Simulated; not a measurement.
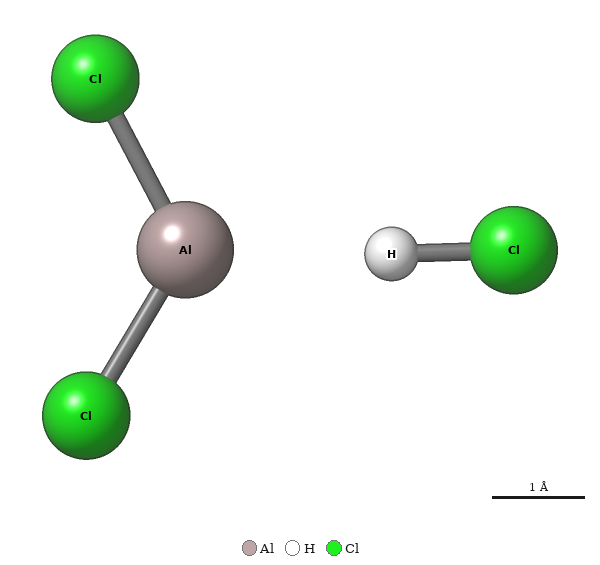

The input geometry (ball-and-stick view, seen on its broad side). Sticks mark near contacts. Bond lengths as drawn: Al–Cl 2.12 Å and Cl–H 1.34 Å.

# Molecular dynamics of AlHCl₃ (part 1 of 3)

- system: AlHCl₃, multiplicity 2
- method: UKS PBE-D4/def2-SVP

It belongs to a series of runs on one base structure; here: dynamics from the highest image of the converged band.

## Input
```yaml
crystal:
  periodic: [false, false, false]
  atoms:
    - { symbol: Al, position_ang: [0.082359, -0.107543, -0.133795] }
    - { symbol: H, position_ang: [-0.209797, 0.200242, 2.08681] }
    - { symbol: Cl, position_ang: [2.025927, 0.086906, -0.945492] }
    - { symbol: Cl, position_ang: [-1.582132, -0.575675, -1.353388] }
    - { symbol: Cl, position_ang: [-0.316358, 0.396069, 3.405866] }
magnetization:
  spin_polarized: true
  initial_magnetization: 1
basis:
  gaussian: { orbitals: def2-SVP }
hamiltonian:
  xc: pbe
  dispersion: d4
md:
  timestep: 0.5
  n_steps: 200
  ensemble: nve
  temperature: 300.0
  initial_velocities: maxwell_boltzmann
  seed: 4564
```

Hardware: 2 threads of Arm Neoverse V1, 24 GiB of memory available, shared host.

Launch command:
```bash
dft run input.yaml --threads 2 --pin off --max-ram 3072MiB --backend cpu --events-out ev --progress --plain --runs-dir out
```

## The program's output
```
Engine: dft, aarch64-unknown-linux-gnu
Functional definition: PBE
  parameter kappa = 0.804
  parameter beta = 0.06672455060314922
  exchange = pbe_x(kappa = kappa, mu = beta*pi^2/3)
  correlation = pbe_c(beta = beta)
836 factors; their error is unknown
mean field evaluation 1: about -44149.7288 eV, gradient 1.4e1 eV
mean field evaluation 2: about -44148.1184 eV, gradient 2.1e1 eV
mean field evaluation 4: about -44150.8054 eV, gradient 4.3e-1 eV
mean field evaluation 8: about -44150.7556 eV, gradient 5.6e-2 eV
mean field evaluation 16: about -44150.7556 eV, gradient 2.3e-5 eV
mean field -44150.75560076 eV, -1622.5103418709 hartree, gradient 2.3e-5 eV, S^2 0.751787; 0 other end points of the search recorded, 0 dependent functions left out
the calculation of the forces begins
reference -44150.75563616 eV, -1622.5103431718 hartree; 33, 32 occupied and 44, 45 virtual orbitals, 836 factors
md step     0: t =     0.00 fs  T =   300.0 K  F+E_penalty+E_count = -44150.89114442 eV  E_kin = 0.116334 eV  conserved = -44150.77481042 eV  (26 SCF iters)
these checks for a lower state are left out or cut short: starts, cluster_reference, orbital_swaps, neighbouring_geometries, increment
836 factors; their error is unknown
mean field -44150.75538780 eV, -1622.5103340447 hartree, gradient 6.2e-5 eV, S^2 0.751787; 0 other end points of the search recorded, 0 dependent functions left out
the calculation of the forces begins
reference -44150.75542320 eV, -1622.5103353457 hartree; 33, 32 occupied and 44, 45 virtual orbitals, 836 factors
md step     1: t =     0.50 fs  T =   299.6 K  F+E_penalty+E_count = -44150.89097227 eV  E_kin = 0.116164 eV  conserved = -44150.77480829 eV  (26 SCF iters)
[... from here on the SCF iterations and repeated set-up lines of each step are left out, up to the last step ...]
md step     2: t =     1.00 fs  T =   298.3 K  F+E_penalty+E_count = -44150.89047764 eV  E_kin = 0.115675 eV  conserved = -44150.77480285 eV  (24 SCF iters)
md step     3: t =     1.50 fs  T =   296.4 K  F+E_penalty+E_count = -44150.88974425 eV  E_kin = 0.114949 eV  conserved = -44150.77479513 eV  (23 SCF iters)
md step     4: t =     2.00 fs  T =   294.3 K  F+E_penalty+E_count = -44150.88889152 eV  E_kin = 0.114105 eV  conserved = -44150.77478655 eV  (23 SCF iters)
md step     5: t =     2.50 fs  T =   292.1 K  F+E_penalty+E_count = -44150.88805189 eV  E_kin = 0.113273 eV  conserved = -44150.77477892 eV  (23 SCF iters)
md step     6: t =     3.00 fs  T =   290.3 K  F+E_penalty+E_count = -44150.88734329 eV  E_kin = 0.112569 eV  conserved = -44150.77477388 eV  (23 SCF iters)
md step     7: t =     3.50 fs  T =   289.0 K  F+E_penalty+E_count = -44150.88684355 eV  E_kin = 0.112071 eV  conserved = -44150.77477244 eV  (23 SCF iters)
md step     8: t =     4.00 fs  T =   288.3 K  F+E_penalty+E_count = -44150.88657378 eV  E_kin = 0.111799 eV  conserved = -44150.77477503 eV  (23 SCF iters)
md step     9: t =     4.50 fs  T =   288.1 K  F+E_penalty+E_count = -44150.88649403 eV  E_kin = 0.111713 eV  conserved = -44150.77478086 eV  (23 SCF iters)
md step    10: t =     5.00 fs  T =   288.1 K  F+E_penalty+E_count = -44150.88651414 eV  E_kin = 0.111726 eV  conserved = -44150.77478855 eV  (24 SCF iters)
md step    11: t =     5.50 fs  T =   288.1 K  F+E_penalty+E_count = -44150.88651515 eV  E_kin = 0.111719 eV  conserved = -44150.77479636 eV  (24 SCF iters)
md step    12: t =     6.00 fs  T =   287.7 K  F+E_penalty+E_count = -44150.88637625 eV  E_kin = 0.111574 eV  conserved = -44150.77480264 eV  (26 SCF iters)
md step    13: t =     6.50 fs  T =   286.7 K  F+E_penalty+E_count = -44150.88599985 eV  E_kin = 0.111194 eV  conserved = -44150.77480604 eV  (27 SCF iters)
md step    14: t =     7.00 fs  T =   285.0 K  F+E_penalty+E_count = -44150.88533062 eV  E_kin = 0.110524 eV  conserved = -44150.77480645 eV  (27 SCF iters)
md step    15: t =     7.50 fs  T =   282.5 K  F+E_penalty+E_count = -44150.88436256 eV  E_kin = 0.109559 eV  conserved = -44150.77480379 eV  (26 SCF iters)
md step    16: t =     8.00 fs  T =   279.4 K  F+E_penalty+E_count = -44150.88313803 eV  E_kin = 0.108339 eV  conserved = -44150.77479865 eV  (24 SCF iters)
md step    17: t =     8.50 fs  T =   275.8 K  F+E_penalty+E_count = -44150.88173789 eV  E_kin = 0.106946 eV  conserved = -44150.77479213 eV  (23 SCF iters)
md step    18: t =     9.00 fs  T =   272.0 K  F+E_penalty+E_count = -44150.88026629 eV  E_kin = 0.105481 eV  conserved = -44150.77478518 eV  (23 SCF iters)
md step    19: t =     9.50 fs  T =   268.3 K  F+E_penalty+E_count = -44150.87883433 eV  E_kin = 0.104056 eV  conserved = -44150.77477881 eV  (23 SCF iters)
md step    20: t =    10.00 fs  T =   265.0 K  F+E_penalty+E_count = -44150.87754425 eV  E_kin = 0.102770 eV  conserved = -44150.77477382 eV  (25 SCF iters)
md step    21: t =    10.50 fs  T =   262.3 K  F+E_penalty+E_count = -44150.87647627 eV  E_kin = 0.101705 eV  conserved = -44150.77477079 eV  (26 SCF iters)
md step    22: t =    11.00 fs  T =   260.2 K  F+E_penalty+E_count = -44150.87567906 eV  E_kin = 0.100909 eV  conserved = -44150.77477005 eV  (23 SCF iters)
md step    23: t =    11.50 fs  T =   258.9 K  F+E_penalty+E_count = -44150.87516443 eV  E_kin = 0.100393 eV  conserved = -44150.77477168 eV  (23 SCF iters)
md step    24: t =    12.00 fs  T =   258.2 K  F+E_penalty+E_count = -44150.87490627 eV  E_kin = 0.100131 eV  conserved = -44150.77477544 eV  (23 SCF iters)
md step    25: t =    12.50 fs  T =   258.0 K  F+E_penalty+E_count = -44150.87484396 eV  E_kin = 0.100063 eV  conserved = -44150.77478089 eV  (24 SCF iters)
md step    26: t =    13.00 fs  T =   258.1 K  F+E_penalty+E_count = -44150.87488994 eV  E_kin = 0.100103 eV  conserved = -44150.77478731 eV  (24 SCF iters)
md step    27: t =    13.50 fs  T =   258.3 K  F+E_penalty+E_count = -44150.87494130 eV  E_kin = 0.100148 eV  conserved = -44150.77479379 eV  (24 SCF iters)
md step    28: t =    14.00 fs  T =   258.1 K  F+E_penalty+E_count = -44150.87489460 eV  E_kin = 0.100095 eV  conserved = -44150.77479925 eV  (24 SCF iters)
md step    29: t =    14.50 fs  T =   257.5 K  F+E_penalty+E_count = -44150.87466261 eV  E_kin = 0.099860 eV  conserved = -44150.77480275 eV  (24 SCF iters)
md step    30: t =    15.00 fs  T =   256.3 K  F+E_penalty+E_count = -44150.87419011 eV  E_kin = 0.099387 eV  conserved = -44150.77480344 eV  (24 SCF iters)
md step    31: t =    15.50 fs  T =   254.4 K  F+E_penalty+E_count = -44150.87346668 eV  E_kin = 0.098666 eV  conserved = -44150.77480090 eV  (24 SCF iters)
md step    32: t =    16.00 fs  T =   252.0 K  F+E_penalty+E_count = -44150.87253278 eV  E_kin = 0.097737 eV  conserved = -44150.77479555 eV  (24 SCF iters)
md step    33: t =    16.50 fs  T =   249.3 K  F+E_penalty+E_count = -44150.87147528 eV  E_kin = 0.096687 eV  conserved = -44150.77478791 eV  (25 SCF iters)
md step    34: t =    17.00 fs  T =   246.6 K  F+E_penalty+E_count = -44150.87041450 eV  E_kin = 0.095635 eV  conserved = -44150.77477956 eV  (24 SCF iters)
md step    35: t =    17.50 fs  T =   244.2 K  F+E_penalty+E_count = -44150.86948086 eV  E_kin = 0.094709 eV  conserved = -44150.77477232 eV  (23 SCF iters)
md step    36: t =    18.00 fs  T =   242.5 K  F+E_penalty+E_count = -44150.86878759 eV  E_kin = 0.094020 eV  conserved = -44150.77476777 eV  (23 SCF iters)
md step    37: t =    18.50 fs  T =   241.5 K  F+E_penalty+E_count = -44150.86840569 eV  E_kin = 0.093639 eV  conserved = -44150.77476698 eV  (23 SCF iters)
md step    38: t =    19.00 fs  T =   241.3 K  F+E_penalty+E_count = -44150.86834736 eV  E_kin = 0.093577 eV  conserved = -44150.77477017 eV  (23 SCF iters)
md step    39: t =    19.50 fs  T =   241.9 K  F+E_penalty+E_count = -44150.86856278 eV  E_kin = 0.093786 eV  conserved = -44150.77477661 eV  (22 SCF iters)
md step    40: t =    20.00 fs  T =   242.8 K  F+E_penalty+E_count = -44150.86895109 eV  E_kin = 0.094166 eV  conserved = -44150.77478488 eV  (24 SCF iters)
md step    41: t =    20.50 fs  T =   243.9 K  F+E_penalty+E_count = -44150.86938243 eV  E_kin = 0.094589 eV  conserved = -44150.77479322 eV  (24 SCF iters)
md step    42: t =    21.00 fs  T =   244.8 K  F+E_penalty+E_count = -44150.86972521 eV  E_kin = 0.094925 eV  conserved = -44150.77480000 eV  (25 SCF iters)
md step    43: t =    21.50 fs  T =   245.2 K  F+E_penalty+E_count = -44150.86987150 eV  E_kin = 0.095068 eV  conserved = -44150.77480393 eV  (27 SCF iters)
md step    44: t =    22.00 fs  T =   244.9 K  F+E_penalty+E_count = -44150.86975599 eV  E_kin = 0.094951 eV  conserved = -44150.77480477 eV  (24 SCF iters)
md step    45: t =    22.50 fs  T =   243.9 K  F+E_penalty+E_count = -44150.86936340 eV  E_kin = 0.094561 eV  conserved = -44150.77480252 eV  (24 SCF iters)
md step    46: t =    23.00 fs  T =   242.2 K  F+E_penalty+E_count = -44150.86872724 eV  E_kin = 0.093929 eV  conserved = -44150.77479788 eV  (24 SCF iters)
md step    47: t =    23.50 fs  T =   240.2 K  F+E_penalty+E_count = -44150.86791941 eV  E_kin = 0.093128 eV  conserved = -44150.77479180 eV  (25 SCF iters)
md step    48: t =    24.00 fs  T =   237.9 K  F+E_penalty+E_count = -44150.86703522 eV  E_kin = 0.092250 eV  conserved = -44150.77478535 eV  (23 SCF iters)
md step    49: t =    24.50 fs  T =   235.7 K  F+E_penalty+E_count = -44150.86617651 eV  E_kin = 0.091397 eV  conserved = -44150.77477951 eV  (23 SCF iters)
md step    50: t =    25.00 fs  T =   233.8 K  F+E_penalty+E_count = -44150.86543573 eV  E_kin = 0.090661 eV  conserved = -44150.77477512 eV  (24 SCF iters)
md step    51: t =    25.50 fs  T =   232.4 K  F+E_penalty+E_count = -44150.86488280 eV  E_kin = 0.090110 eV  conserved = -44150.77477271 eV  (23 SCF iters)
md step    52: t =    26.00 fs  T =   231.5 K  F+E_penalty+E_count = -44150.86455586 eV  E_kin = 0.089783 eV  conserved = -44150.77477262 eV  (22 SCF iters)
md step    53: t =    26.50 fs  T =   231.3 K  F+E_penalty+E_count = -44150.86445635 eV  E_kin = 0.089682 eV  conserved = -44150.77477484 eV  (23 SCF iters)
md step    54: t =    27.00 fs  T =   231.5 K  F+E_penalty+E_count = -44150.86454879 eV  E_kin = 0.089770 eV  conserved = -44150.77477912 eV  (23 SCF iters)
md step    55: t =    27.50 fs  T =   232.0 K  F+E_penalty+E_count = -44150.86476489 eV  E_kin = 0.089980 eV  conserved = -44150.77478491 eV  (23 SCF iters)
md step    56: t =    28.00 fs  T =   232.7 K  F+E_penalty+E_count = -44150.86501229 eV  E_kin = 0.090221 eV  conserved = -44150.77479149 eV  (23 SCF iters)
md step    57: t =    28.50 fs  T =   233.1 K  F+E_penalty+E_count = -44150.86518674 eV  E_kin = 0.090389 eV  conserved = -44150.77479789 eV  (23 SCF iters)
md step    58: t =    29.00 fs  T =   233.1 K  F+E_penalty+E_count = -44150.86518749 eV  E_kin = 0.090384 eV  conserved = -44150.77480311 eV  (23 SCF iters)
md step    59: t =    29.50 fs  T =   232.4 K  F+E_penalty+E_count = -44150.86493340 eV  E_kin = 0.090127 eV  conserved = -44150.77480601 eV  (23 SCF iters)
md step    60: t =    30.00 fs  T =   231.0 K  F+E_penalty+E_count = -44150.86437884 eV  E_kin = 0.089573 eV  conserved = -44150.77480611 eV  (23 SCF iters)
md step    61: t =    30.50 fs  T =   228.8 K  F+E_penalty+E_count = -44150.86352400 eV  E_kin = 0.088721 eV  conserved = -44150.77480303 eV  (23 SCF iters)
md step    62: t =    31.00 fs  T =   226.0 K  F+E_penalty+E_count = -44150.86241933 eV  E_kin = 0.087622 eV  conserved = -44150.77479726 eV  (23 SCF iters)
md step    63: t =    31.50 fs  T =   222.7 K  F+E_penalty+E_count = -44150.86115930 eV  E_kin = 0.086370 eV  conserved = -44150.77478944 eV  (23 SCF iters)
md step    64: t =    32.00 fs  T =   219.4 K  F+E_penalty+E_count = -44150.85986799 eV  E_kin = 0.085087 eV  conserved = -44150.77478119 eV  (23 SCF iters)
md step    65: t =    32.50 fs  T =   216.4 K  F+E_penalty+E_count = -44150.85867547 eV  E_kin = 0.083901 eV  conserved = -44150.77477419 eV  (23 SCF iters)
md step    66: t =    33.00 fs  T =   213.8 K  F+E_penalty+E_count = -44150.85769180 eV  E_kin = 0.082922 eV  conserved = -44150.77476992 eV  (23 SCF iters)
md step    67: t =    33.50 fs  T =   212.0 K  F+E_penalty+E_count = -44150.85698411 eV  E_kin = 0.082215 eV  conserved = -44150.77476926 eV  (27 SCF iters)
md step    68: t =    34.00 fs  T =   210.9 K  F+E_penalty+E_count = -44150.85656270 eV  E_kin = 0.081790 eV  conserved = -44150.77477230 eV  (23 SCF iters)
md step    69: t =    34.50 fs  T =   210.4 K  F+E_penalty+E_count = -44150.85638001 eV  E_kin = 0.081602 eV  conserved = -44150.77477824 eV  (23 SCF iters)
md step    70: t =    35.00 fs  T =   210.3 K  F+E_penalty+E_count = -44150.85634253 eV  E_kin = 0.081557 eV  conserved = -44150.77478570 eV  (23 SCF iters)
md step    71: t =    35.50 fs  T =   210.3 K  F+E_penalty+E_count = -44150.85633238 eV  E_kin = 0.081539 eV  conserved = -44150.77479304 eV  (23 SCF iters)
md step    72: t =    36.00 fs  T =   210.0 K  F+E_penalty+E_count = -44150.85623244 eV  E_kin = 0.081434 eV  conserved = -44150.77479861 eV  (24 SCF iters)
md step    73: t =    36.50 fs  T =   209.3 K  F+E_penalty+E_count = -44150.85595014 eV  E_kin = 0.081148 eV  conserved = -44150.77480181 eV  (24 SCF iters)
md step    74: t =    37.00 fs  T =   207.9 K  F+E_penalty+E_count = -44150.85543222 eV  E_kin = 0.080630 eV  conserved = -44150.77480204 eV  (24 SCF iters)
md step    75: t =    37.50 fs  T =   206.0 K  F+E_penalty+E_count = -44150.85467208 eV  E_kin = 0.079873 eV  conserved = -44150.77479951 eV  (24 SCF iters)
md step    76: t =    38.00 fs  T =   203.5 K  F+E_penalty+E_count = -44150.85370706 eV  E_kin = 0.078912 eV  conserved = -44150.77479483 eV  (24 SCF iters)
md step    77: t =    38.50 fs  T =   200.7 K  F+E_penalty+E_count = -44150.85260889 eV  E_kin = 0.077820 eV  conserved = -44150.77478890 eV  (24 SCF iters)
md step    78: t =    39.00 fs  T =   197.8 K  F+E_penalty+E_count = -44150.85147003 eV  E_kin = 0.076687 eV  conserved = -44150.77478264 eV  (24 SCF iters)
md step    79: t =    39.50 fs  T =   195.0 K  F+E_penalty+E_count = -44150.85038891 eV  E_kin = 0.075612 eV  conserved = -44150.77477694 eV  (23 SCF iters)
md step    80: t =    40.00 fs  T =   192.6 K  F+E_penalty+E_count = -44150.84945601 eV  E_kin = 0.074684 eV  conserved = -44150.77477244 eV  (23 SCF iters)
md step    81: t =    40.50 fs  T =   190.8 K  F+E_penalty+E_count = -44150.84874292 eV  E_kin = 0.073973 eV  conserved = -44150.77476963 eV  (23 SCF iters)
md step    82: t =    41.00 fs  T =   189.6 K  F+E_penalty+E_count = -44150.84829443 eV  E_kin = 0.073526 eV  conserved = -44150.77476877 eV  (23 SCF iters)
md step    83: t =    41.50 fs  T =   189.2 K  F+E_penalty+E_count = -44150.84812440 eV  E_kin = 0.073355 eV  conserved = -44150.77476987 eV  (23 SCF iters)
md step    84: t =    42.00 fs  T =   189.4 K  F+E_penalty+E_count = -44150.84821522 eV  E_kin = 0.073442 eV  conserved = -44150.77477273 eV  (23 SCF iters)
md step    85: t =    42.50 fs  T =   190.2 K  F+E_penalty+E_count = -44150.84852065 eV  E_kin = 0.073744 eV  conserved = -44150.77477706 eV  (23 SCF iters)
md step    86: t =    43.00 fs  T =   191.3 K  F+E_penalty+E_count = -44150.84897155 eV  E_kin = 0.074189 eV  conserved = -44150.77478226 eV  (23 SCF iters)
md step    87: t =    43.50 fs  T =   192.6 K  F+E_penalty+E_count = -44150.84948469 eV  E_kin = 0.074697 eV  conserved = -44150.77478772 eV  (23 SCF iters)
md step    88: t =    44.00 fs  T =   193.9 K  F+E_penalty+E_count = -44150.84997315 eV  E_kin = 0.075181 eV  conserved = -44150.77479261 eV  (23 SCF iters)
md step    89: t =    44.50 fs  T =   194.9 K  F+E_penalty+E_count = -44150.85035861 eV  E_kin = 0.075562 eV  conserved = -44150.77479625 eV  (23 SCF iters)
```

The PBE-D4/def2-SVP dynamics run behind this (5 atoms in its input) took 5.9 min of wall time on 2 threads of Arm Neoverse V1. The machine was shared, so the time is rough. The program was a development build.
